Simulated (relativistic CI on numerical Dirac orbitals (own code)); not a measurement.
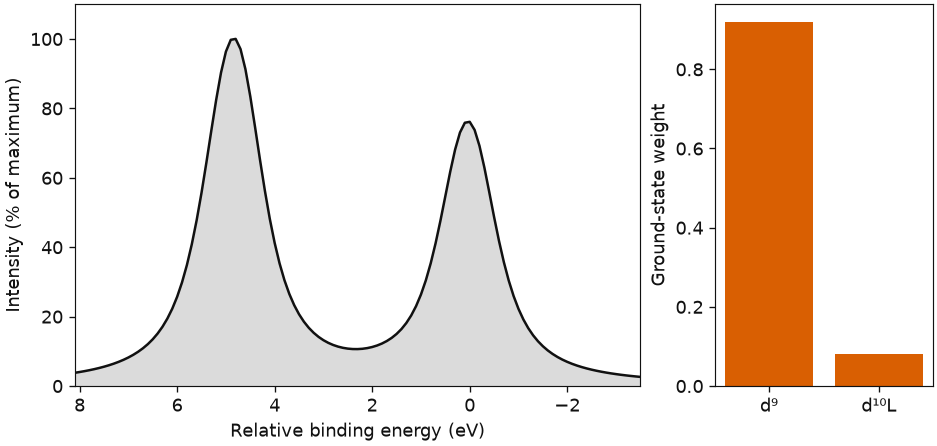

1s photoemission of nominal Cu²⁺ (d⁹) with Δ = 5.7, U_dd = 7.9, U_pd = 8.7, 10Dq = 0.7 (ligand 1.1), V(eg) = 1.8, V(t2g) = −0.84 eV, final-state hopping scaled by 1. Charge-transfer multiplet model of a cubic metal–ligand cluster, up to 1 ligand hole (L), atomic integrals computed for Dirac–Coulomb–Breit ions and scaled by 0.8, 300 K, Voigt broadening (Lorentzian 1.1 eV, Gaussian 0.6 eV). Energies are counted from the highest peak in the lower part of the range.

> What does the figure show?

The main maxima lie at 0.0 eV (76) and 4.8 eV (100), heights in % of the largest. The ground state is 92 % d⁹ and 8 % d¹⁰L, with 9.08 d electrons and S = 0.50.
